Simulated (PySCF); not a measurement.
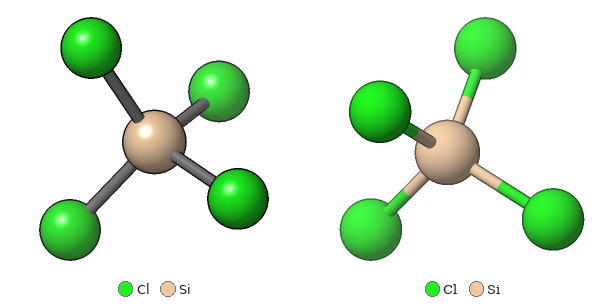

The same structure drawn twice, from different directions.

Computed geometry: PBE0-D3(BJ)/def2-SVP optimisation. No frequency run is at hand to confirm it as a minimum.

What does the picture show?

The molecule is SiCl4. Its SMILES string is `Cl[Si](Cl)(Cl)Cl`. The point group is Td. Coordination: 1 Si tetrahedral.

Timing: the PBE0-D3(BJ)/def2-SVP geometry optimisation behind this (5 atoms in its input) needed 18 s (wall time) on one thread of Arm Neoverse V1, with a peak memory of 0.38 GiB. The host was shared with other jobs, which can slow a run.
